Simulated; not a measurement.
# Run report: CH5ClFGa, molecular dynamics (part 1 of 4)

CH5ClFGa, computed with RKS PBE-D4/def2-SVP.

It belongs to a series of runs on one base structure; here: dynamics from the highest image of the converged band. Figures and captions count atoms from 1; the log counts them from 0 in places.

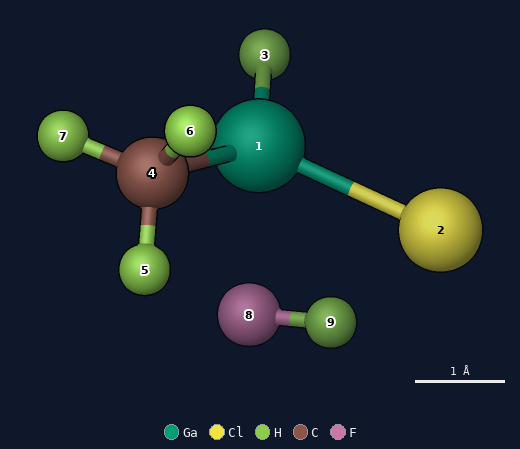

Figure 1. The input geometry (ball-and-stick view, seen at a tilt; atoms are numbered from 1 in the order of the input). Sticks mark near contacts. Bond lengths as drawn: Cl–Ga 2.29 Å, C–Ga 1.96 Å, C–H 1.11 Å, F–H 0.99 Å and Ga–H 1.57 Å.

## Input
```yaml
crystal:
  periodic: [false, false, false]
  atoms:
    - { symbol: Ga, position_ang: [0.029321, -0.027878, -0.04974] }
    - { symbol: Cl, position_ang: [-0.175366, 0.161283, 2.223357] }
    - { symbol: H, position_ang: [1.511574, 0.233111, -0.488975] }
    - { symbol: C, position_ang: [-1.721652, 0.017683, -0.930767] }
    - { symbol: H, position_ang: [-2.36652, -0.781978, -0.51703] }
    - { symbol: H, position_ang: [-2.205939, 0.993997, -0.72803] }
    - { symbol: H, position_ang: [-1.631368, -0.115913, -2.026308] }
    - { symbol: F, position_ang: [0.176558, -2.11634, 0.665684] }
    - { symbol: H, position_ang: [0.067694, -1.675464, 1.540811] }
basis:
  gaussian: { orbitals: def2-SVP }
hamiltonian:
  xc: pbe
  dispersion: d4
md:
  timestep: 0.5
  n_steps: 200
  ensemble: nve
  temperature: 300.0
  initial_velocities: maxwell_boltzmann
  seed: 7263
```

Hardware: 2 threads of Intel Xeon (Granite Rapids), 32 GiB of memory available, shared host.

Launch command:
```bash
dft run input.yaml --threads 2 --pin off --max-ram 3072MiB --backend cpu --events-out ev --progress --plain --runs-dir out
```

## The program's output
```
Engine: dft, x86_64-unknown-linux-gnu
Functional definition: PBE
  parameter kappa = 0.804
  parameter beta = 0.06672455060314922
  exchange = pbe_x(kappa = kappa, mu = beta*pi^2/3)
  correlation = pbe_c(beta = beta)
1146 factors; their error is unknown
mean field evaluation 1: about -68697.9604 eV, gradient 6.6e1 eV
mean field evaluation 2: about -68680.9459 eV, gradient 1.0e2 eV
mean field evaluation 4: about -68706.9992 eV, gradient 6.5e0 eV
mean field evaluation 8: about -68707.0848 eV, gradient 3.1e-1 eV
mean field evaluation 16: about -68707.0311 eV, gradient 4.3e-4 eV
mean field -68707.03108112 eV, -2524.9368209330 hartree, gradient 2.7e-5 eV, S^2 0.000000; 0 other end points of the search recorded, 0 dependent functions left out
the calculation of the forces begins
reference -68707.03111954 eV, -2524.9368223445 hartree; 34, 34 occupied and 69, 69 virtual orbitals, 1146 factors
md step     0: t =     0.00 fs  T =   300.0 K  F+E_penalty+E_count = -68707.20713803 eV  E_kin = 0.271446 eV  conserved = -68706.93569203 eV  (28 SCF iters)
these checks for a lower state are left out or cut short: starts, cluster_reference, orbital_swaps, neighbouring_geometries, increment
1146 factors; their error is unknown
mean field -68707.02685479 eV, -2524.9366656179 hartree, gradient 1.4e-5 eV, S^2 0.000000; 0 other end points of the search recorded, 0 dependent functions left out
the calculation of the forces begins
reference -68707.02689319 eV, -2524.9366670292 hartree; 34, 34 occupied and 69, 69 virtual orbitals, 1146 factors
md step     1: t =     0.50 fs  T =   295.5 K  F+E_penalty+E_count = -68707.20302307 eV  E_kin = 0.267387 eV  conserved = -68706.93563627 eV  (29 SCF iters)
[... from here on the SCF iterations and repeated set-up lines of each step are left out, up to the last step ...]
md step     2: t =     1.00 fs  T =   283.3 K  F+E_penalty+E_count = -68707.19180495 eV  E_kin = 0.256370 eV  conserved = -68706.93543523 eV  (29 SCF iters)
md step     3: t =     1.50 fs  T =   267.0 K  F+E_penalty+E_count = -68707.17670428 eV  E_kin = 0.241555 eV  conserved = -68706.93514946 eV  (29 SCF iters)
md step     4: t =     2.00 fs  T =   251.2 K  F+E_penalty+E_count = -68707.16220893 eV  E_kin = 0.227323 eV  conserved = -68706.93488623 eV  (29 SCF iters)
md step     5: t =     2.50 fs  T =   240.6 K  F+E_penalty+E_count = -68707.15242238 eV  E_kin = 0.217670 eV  conserved = -68706.93475207 eV  (29 SCF iters)
md step     6: t =     3.00 fs  T =   237.2 K  F+E_penalty+E_count = -68707.14943468 eV  E_kin = 0.214636 eV  conserved = -68706.93479835 eV  (28 SCF iters)
md step     7: t =     3.50 fs  T =   240.4 K  F+E_penalty+E_count = -68707.15254058 eV  E_kin = 0.217546 eV  conserved = -68706.93499414 eV  (29 SCF iters)
md step     8: t =     4.00 fs  T =   247.0 K  F+E_penalty+E_count = -68707.15870866 eV  E_kin = 0.223462 eV  conserved = -68706.93524627 eV  (29 SCF iters)
md step     9: t =     4.50 fs  T =   252.6 K  F+E_penalty+E_count = -68707.16398516 eV  E_kin = 0.228531 eV  conserved = -68706.93545394 eV  (29 SCF iters)
md step    10: t =     5.00 fs  T =   253.6 K  F+E_penalty+E_count = -68707.16505019 eV  E_kin = 0.229498 eV  conserved = -68706.93555209 eV  (28 SCF iters)
md step    11: t =     5.50 fs  T =   248.4 K  F+E_penalty+E_count = -68707.16026096 eV  E_kin = 0.224736 eV  conserved = -68706.93552470 eV  (28 SCF iters)
md step    12: t =     6.00 fs  T =   237.1 K  F+E_penalty+E_count = -68707.14994776 eV  E_kin = 0.214553 eV  conserved = -68706.93539469 eV  (28 SCF iters)
md step    13: t =     6.50 fs  T =   222.0 K  F+E_penalty+E_count = -68707.13608781 eV  E_kin = 0.200881 eV  conserved = -68706.93520648 eV  (29 SCF iters)
md step    14: t =     7.00 fs  T =   206.2 K  F+E_penalty+E_count = -68707.12160819 eV  E_kin = 0.186595 eV  conserved = -68706.93501354 eV  (28 SCF iters)
md step    15: t =     7.50 fs  T =   193.0 K  F+E_penalty+E_count = -68707.10953285 eV  E_kin = 0.174665 eV  conserved = -68706.93486758 eV  (28 SCF iters)
md step    16: t =     8.00 fs  T =   184.9 K  F+E_penalty+E_count = -68707.10215031 eV  E_kin = 0.167341 eV  conserved = -68706.93480943 eV  (29 SCF iters)
md step    17: t =     8.50 fs  T =   182.9 K  F+E_penalty+E_count = -68707.10036454 eV  E_kin = 0.165506 eV  conserved = -68706.93485862 eV  (28 SCF iters)
md step    18: t =     9.00 fs  T =   186.1 K  F+E_penalty+E_count = -68707.10339114 eV  E_kin = 0.168385 eV  conserved = -68706.93500631 eV  (29 SCF iters)
md step    19: t =     9.50 fs  T =   192.0 K  F+E_penalty+E_count = -68707.10890816 eV  E_kin = 0.173694 eV  conserved = -68706.93521452 eV  (29 SCF iters)
md step    20: t =    10.00 fs  T =   197.0 K  F+E_penalty+E_count = -68707.11366911 eV  E_kin = 0.178247 eV  conserved = -68706.93542259 eV  (29 SCF iters)
md step    21: t =    10.50 fs  T =   197.7 K  F+E_penalty+E_count = -68707.11446554 eV  E_kin = 0.178903 eV  conserved = -68706.93556211 eV  (29 SCF iters)
md step    22: t =    11.00 fs  T =   191.9 K  F+E_penalty+E_count = -68707.10921115 eV  E_kin = 0.173636 eV  conserved = -68706.93557468 eV  (29 SCF iters)
md step    23: t =    11.50 fs  T =   179.5 K  F+E_penalty+E_count = -68707.09783753 eV  E_kin = 0.162401 eV  conserved = -68706.93543629 eV  (29 SCF iters)
md step    24: t =    12.00 fs  T =   163.0 K  F+E_penalty+E_count = -68707.08262657 eV  E_kin = 0.147448 eV  conserved = -68706.93517874 eV  (28 SCF iters)
md step    25: t =    12.50 fs  T =   146.7 K  F+E_penalty+E_count = -68707.06766804 eV  E_kin = 0.132775 eV  conserved = -68706.93489334 eV  (29 SCF iters)
md step    26: t =    13.00 fs  T =   135.6 K  F+E_penalty+E_count = -68707.05742764 eV  E_kin = 0.122729 eV  conserved = -68706.93469895 eV  (22 SCF iters)
md step    27: t =    13.50 fs  T =   132.9 K  F+E_penalty+E_count = -68707.05492566 eV  E_kin = 0.120243 eV  conserved = -68706.93468285 eV  (22 SCF iters)
md step    28: t =    14.00 fs  T =   138.8 K  F+E_penalty+E_count = -68707.06041530 eV  E_kin = 0.125565 eV  conserved = -68706.93485043 eV  (21 SCF iters)
md step    29: t =    14.50 fs  T =   150.5 K  F+E_penalty+E_count = -68707.07129577 eV  E_kin = 0.136172 eV  conserved = -68706.93512405 eV  (29 SCF iters)
md step    30: t =    15.00 fs  T =   163.4 K  F+E_penalty+E_count = -68707.08328166 eV  E_kin = 0.147891 eV  conserved = -68706.93539086 eV  (28 SCF iters)
md step    31: t =    15.50 fs  T =   173.0 K  F+E_penalty+E_count = -68707.09213255 eV  E_kin = 0.156573 eV  conserved = -68706.93555936 eV  (29 SCF iters)
md step    32: t =    16.00 fs  T =   176.3 K  F+E_penalty+E_count = -68707.09508701 eV  E_kin = 0.159496 eV  conserved = -68706.93559108 eV  (29 SCF iters)
md step    33: t =    16.50 fs  T =   172.4 K  F+E_penalty+E_count = -68707.09151409 eV  E_kin = 0.156017 eV  conserved = -68706.93549683 eV  (29 SCF iters)
md step    34: t =    17.00 fs  T =   163.0 K  F+E_penalty+E_count = -68707.08279017 eV  E_kin = 0.147472 eV  conserved = -68706.93531839 eV  (29 SCF iters)
md step    35: t =    17.50 fs  T =   150.9 K  F+E_penalty+E_count = -68707.07166250 eV  E_kin = 0.136552 eV  conserved = -68706.93511059 eV  (29 SCF iters)
md step    36: t =    18.00 fs  T =   139.8 K  F+E_penalty+E_count = -68707.06137960 eV  E_kin = 0.126451 eV  conserved = -68706.93492873 eV  (29 SCF iters)
md step    37: t =    18.50 fs  T =   132.6 K  F+E_penalty+E_count = -68707.05479993 eV  E_kin = 0.119980 eV  conserved = -68706.93481984 eV  (29 SCF iters)
md step    38: t =    19.00 fs  T =   131.3 K  F+E_penalty+E_count = -68707.05363986 eV  E_kin = 0.118827 eV  conserved = -68706.93481264 eV  (29 SCF iters)
md step    39: t =    19.50 fs  T =   136.1 K  F+E_penalty+E_count = -68707.05801309 eV  E_kin = 0.123102 eV  conserved = -68706.93491094 eV  (29 SCF iters)
md step    40: t =    20.00 fs  T =   145.1 K  F+E_penalty+E_count = -68707.06637508 eV  E_kin = 0.131284 eV  conserved = -68706.93509065 eV  (29 SCF iters)
md step    41: t =    20.50 fs  T =   155.4 K  F+E_penalty+E_count = -68707.07591515 eV  E_kin = 0.140612 eV  conserved = -68706.93530348 eV  (29 SCF iters)
md step    42: t =    21.00 fs  T =   163.4 K  F+E_penalty+E_count = -68707.08333314 eV  E_kin = 0.147847 eV  conserved = -68706.93548589 eV  (29 SCF iters)
md step    43: t =    21.50 fs  T =   166.1 K  F+E_penalty+E_count = -68707.08584229 eV  E_kin = 0.150267 eV  conserved = -68706.93557550 eV  (29 SCF iters)
md step    44: t =    22.00 fs  T =   162.0 K  F+E_penalty+E_count = -68707.08214484 eV  E_kin = 0.146615 eV  conserved = -68706.93553000 eV  (29 SCF iters)
md step    45: t =    22.50 fs  T =   152.2 K  F+E_penalty+E_count = -68707.07306283 eV  E_kin = 0.137712 eV  conserved = -68706.93535053 eV  (29 SCF iters)
md step    46: t =    23.00 fs  T =   139.7 K  F+E_penalty+E_count = -68707.06147954 eV  E_kin = 0.126385 eV  conserved = -68706.93509502 eV  (29 SCF iters)
md step    47: t =    23.50 fs  T =   128.8 K  F+E_penalty+E_count = -68707.05140669 eV  E_kin = 0.116540 eV  conserved = -68706.93486674 eV  (29 SCF iters)
md step    48: t =    24.00 fs  T =   123.4 K  F+E_penalty+E_count = -68707.04638743 eV  E_kin = 0.111618 eV  conserved = -68706.93476943 eV  (28 SCF iters)
md step    49: t =    24.50 fs  T =   125.0 K  F+E_penalty+E_count = -68707.04792507 eV  E_kin = 0.113076 eV  conserved = -68706.93484913 eV  (29 SCF iters)
md step    50: t =    25.00 fs  T =   132.3 K  F+E_penalty+E_count = -68707.05478375 eV  E_kin = 0.119715 eV  conserved = -68706.93506826 eV  (28 SCF iters)
md step    51: t =    25.50 fs  T =   141.7 K  F+E_penalty+E_count = -68707.06355559 eV  E_kin = 0.128227 eV  conserved = -68706.93532875 eV  (29 SCF iters)
md step    52: t =    26.00 fs  T =   148.8 K  F+E_penalty+E_count = -68707.07014367 eV  E_kin = 0.134616 eV  conserved = -68706.93552795 eV  (29 SCF iters)
md step    53: t =    26.50 fs  T =   150.0 K  F+E_penalty+E_count = -68707.07134401 eV  E_kin = 0.135740 eV  conserved = -68706.93560396 eV  (29 SCF iters)
md step    54: t =    27.00 fs  T =   144.0 K  F+E_penalty+E_count = -68707.06584374 eV  E_kin = 0.130297 eV  conserved = -68706.93554702 eV  (29 SCF iters)
md step    55: t =    27.50 fs  T =   131.6 K  F+E_penalty+E_count = -68707.05442160 eV  E_kin = 0.119035 eV  conserved = -68706.93538703 eV  (29 SCF iters)
md step    56: t =    28.00 fs  T =   115.3 K  F+E_penalty+E_count = -68707.03951349 eV  E_kin = 0.104339 eV  conserved = -68706.93517423 eV  (28 SCF iters)
md step    57: t =    28.50 fs  T =    98.9 K  F+E_penalty+E_count = -68707.02443027 eV  E_kin = 0.089466 eV  conserved = -68706.93496458 eV  (29 SCF iters)
md step    58: t =    29.00 fs  T =    85.8 K  F+E_penalty+E_count = -68707.01246743 eV  E_kin = 0.077659 eV  conserved = -68706.93480834 eV  (29 SCF iters)
md step    59: t =    29.50 fs  T =    78.8 K  F+E_penalty+E_count = -68707.00608586 eV  E_kin = 0.071342 eV  conserved = -68706.93474366 eV  (28 SCF iters)
md step    60: t =    30.00 fs  T =    79.0 K  F+E_penalty+E_count = -68707.00630120 eV  E_kin = 0.071513 eV  conserved = -68706.93478806 eV  (28 SCF iters)
md step    61: t =    30.50 fs  T =    85.6 K  F+E_penalty+E_count = -68707.01241005 eV  E_kin = 0.077477 eV  conserved = -68706.93493283 eV  (29 SCF iters)
md step    62: t =    31.00 fs  T =    96.1 K  F+E_penalty+E_count = -68707.02213314 eV  E_kin = 0.086989 eV  conserved = -68706.93514387 eV  (28 SCF iters)
md step    63: t =    31.50 fs  T =   107.0 K  F+E_penalty+E_count = -68707.03217022 eV  E_kin = 0.096804 eV  conserved = -68706.93536658 eV  (29 SCF iters)
md step    64: t =    32.00 fs  T =   114.4 K  F+E_penalty+E_count = -68707.03907559 eV  E_kin = 0.103539 eV  conserved = -68706.93553681 eV  (29 SCF iters)
md step    65: t =    32.50 fs  T =   115.7 K  F+E_penalty+E_count = -68707.04027631 eV  E_kin = 0.104681 eV  conserved = -68706.93559541 eV  (29 SCF iters)
md step    66: t =    33.00 fs  T =   109.9 K  F+E_penalty+E_count = -68707.03498315 eV  E_kin = 0.099473 eV  conserved = -68706.93551001 eV  (28 SCF iters)
md step    67: t =    33.50 fs  T =    98.8 K  F+E_penalty+E_count = -68707.02466387 eV  E_kin = 0.089368 eV  conserved = -68706.93529554 eV  (29 SCF iters)
md step    68: t =    34.00 fs  T =    85.9 K  F+E_penalty+E_count = -68707.01275976 eV  E_kin = 0.077735 eV  conserved = -68706.93502522 eV  (29 SCF iters)
md step    69: t =    34.50 fs  T =    75.9 K  F+E_penalty+E_count = -68707.00352365 eV  E_kin = 0.068714 eV  conserved = -68706.93480942 eV  (28 SCF iters)
md step    70: t =    35.00 fs  T =    72.5 K  F+E_penalty+E_count = -68707.00031787 eV  E_kin = 0.065573 eV  conserved = -68706.93474469 eV  (29 SCF iters)
md step    71: t =    35.50 fs  T =    76.6 K  F+E_penalty+E_count = -68707.00415424 eV  E_kin = 0.069296 eV  conserved = -68706.93485825 eV  (29 SCF iters)
md step    72: t =    36.00 fs  T =    86.4 K  F+E_penalty+E_count = -68707.01328226 eV  E_kin = 0.078190 eV  conserved = -68706.93509230 eV  (28 SCF iters)
md step    73: t =    36.50 fs  T =    98.0 K  F+E_penalty+E_count = -68707.02405258 eV  E_kin = 0.088711 eV  conserved = -68706.93534126 eV  (29 SCF iters)
md step    74: t =    37.00 fs  T =   107.2 K  F+E_penalty+E_count = -68707.03252517 eV  E_kin = 0.097016 eV  conserved = -68706.93550882 eV  (29 SCF iters)
md step    75: t =    37.50 fs  T =   111.0 K  F+E_penalty+E_count = -68707.03596999 eV  E_kin = 0.100423 eV  conserved = -68706.93554662 eV  (29 SCF iters)
md step    76: t =    38.00 fs  T =   108.5 K  F+E_penalty+E_count = -68707.03366236 eV  E_kin = 0.098204 eV  conserved = -68706.93545860 eV  (29 SCF iters)
md step    77: t =    38.50 fs  T =   101.2 K  F+E_penalty+E_count = -68707.02686814 eV  E_kin = 0.091584 eV  conserved = -68706.93528463 eV  (29 SCF iters)
md step    78: t =    39.00 fs  T =    91.9 K  F+E_penalty+E_count = -68707.01824489 eV  E_kin = 0.083164 eV  conserved = -68706.93508066 eV  (29 SCF iters)
md step    79: t =    39.50 fs  T =    84.1 K  F+E_penalty+E_count = -68707.01096427 eV  E_kin = 0.076061 eV  conserved = -68706.93490332 eV  (29 SCF iters)
md step    80: t =    40.00 fs  T =    80.7 K  F+E_penalty+E_count = -68707.00780656 eV  E_kin = 0.073008 eV  conserved = -68706.93479888 eV  (28 SCF iters)
md step    81: t =    40.50 fs  T =    83.6 K  F+E_penalty+E_count = -68707.01041366 eV  E_kin = 0.075619 eV  conserved = -68706.93479499 eV  (29 SCF iters)
md step    82: t =    41.00 fs  T =    92.8 K  F+E_penalty+E_count = -68707.01884291 eV  E_kin = 0.083948 eV  conserved = -68706.93489481 eV  (28 SCF iters)
md step    83: t =    41.50 fs  T =   106.6 K  F+E_penalty+E_count = -68707.03151571 eV  E_kin = 0.096440 eV  conserved = -68706.93507592 eV  (28 SCF iters)
md step    84: t =    42.00 fs  T =   121.9 K  F+E_penalty+E_count = -68707.04557937 eV  E_kin = 0.110285 eV  conserved = -68706.93529434 eV  (29 SCF iters)
md step    85: t =    42.50 fs  T =   135.0 K  F+E_penalty+E_count = -68707.05761686 eV  E_kin = 0.122125 eV  conserved = -68706.93549231 eV  (28 SCF iters)
md step    86: t =    43.00 fs  T =   142.5 K  F+E_penalty+E_count = -68707.06457194 eV  E_kin = 0.128963 eV  conserved = -68706.93560899 eV  (28 SCF iters)
md step    87: t =    43.50 fs  T =   142.7 K  F+E_penalty+E_count = -68707.06470434 eV  E_kin = 0.129108 eV  conserved = -68706.93559658 eV  (27 SCF iters)
md step    88: t =    44.00 fs  T =   135.8 K  F+E_penalty+E_count = -68707.05831948 eV  E_kin = 0.122879 eV  conserved = -68706.93544025 eV  (29 SCF iters)
md step    89: t =    44.50 fs  T =   124.6 K  F+E_penalty+E_count = -68707.04795634 eV  E_kin = 0.112778 eV  conserved = -68706.93517792 eV  (29 SCF iters)
md step    90: t =    45.00 fs  T =   113.7 K  F+E_penalty+E_count = -68707.03775468 eV  E_kin = 0.102853 eV  conserved = -68706.93490193 eV  (30 SCF iters)
md step    91: t =    45.50 fs  T =   107.5 K  F+E_penalty+E_count = -68707.03201035 eV  E_kin = 0.097283 eV  conserved = -68706.93472700 eV  (29 SCF iters)
md step    92: t =    46.00 fs  T =   109.1 K  F+E_penalty+E_count = -68707.03342636 eV  E_kin = 0.098694 eV  conserved = -68706.93473199 eV  (29 SCF iters)
md step    93: t =    46.50 fs  T =   118.3 K  F+E_penalty+E_count = -68707.04193033 eV  E_kin = 0.107018 eV  conserved = -68706.93491190 eV  (29 SCF iters)
md step    94: t =    47.00 fs  T =   132.1 K  F+E_penalty+E_count = -68707.05474282 eV  E_kin = 0.119560 eV  conserved = -68706.93518254 eV  (30 SCF iters)
md step    95: t =    47.50 fs  T =   146.1 K  F+E_penalty+E_count = -68707.06764654 eV  E_kin = 0.132217 eV  conserved = -68706.93542998 eV  (29 SCF iters)
md step    96: t =    48.00 fs  T =   156.0 K  F+E_penalty+E_count = -68707.07672645 eV  E_kin = 0.141158 eV  conserved = -68706.93556797 eV  (29 SCF iters)
md step    97: t =    48.50 fs  T =   159.3 K  F+E_penalty+E_count = -68707.07972562 eV  E_kin = 0.144160 eV  conserved = -68706.93556555 eV  (29 SCF iters)
md step    98: t =    49.00 fs  T =   156.0 K  F+E_penalty+E_count = -68707.07656851 eV  E_kin = 0.141125 eV  conserved = -68706.93544302 eV  (29 SCF iters)
md step    99: t =    49.50 fs  T =   147.9 K  F+E_penalty+E_count = -68707.06908654 eV  E_kin = 0.133836 eV  conserved = -68706.93525103 eV  (29 SCF iters)
md step   100: t =    50.00 fs  T =   138.4 K  F+E_penalty+E_count = -68707.06024325 eV  E_kin = 0.125193 eV  conserved = -68706.93505019 eV  (28 SCF iters)
md step   101: t =    50.50 fs  T =   130.7 K  F+E_penalty+E_count = -68707.05317736 eV  E_kin = 0.118281 eV  conserved = -68706.93489602 eV  (28 SCF iters)
md step   102: t =    51.00 fs  T =   127.6 K  F+E_penalty+E_count = -68707.05031411 eV  E_kin = 0.115486 eV  conserved = -68706.93482826 eV  (28 SCF iters)
md step   103: t =    51.50 fs  T =   130.3 K  F+E_penalty+E_count = -68707.05272544 eV  E_kin = 0.117862 eV  conserved = -68706.93486338 eV  (29 SCF iters)
md step   104: t =    52.00 fs  T =   138.0 K  F+E_penalty+E_count = -68707.05986116 eV  E_kin = 0.124869 eV  conserved = -68706.93499245 eV  (29 SCF iters)
md step   105: t =    52.50 fs  T =   148.7 K  F+E_penalty+E_count = -68707.06969649 eV  E_kin = 0.134514 eV  conserved = -68706.93518239 eV  (29 SCF iters)
```

Timing: the PBE-D4/def2-SVP dynamics run behind this (9 atoms in its input) took 3 min on 2 threads of Intel Xeon 6975P-C (Granite Rapids). The machine was shared with other jobs. The program was a development build.
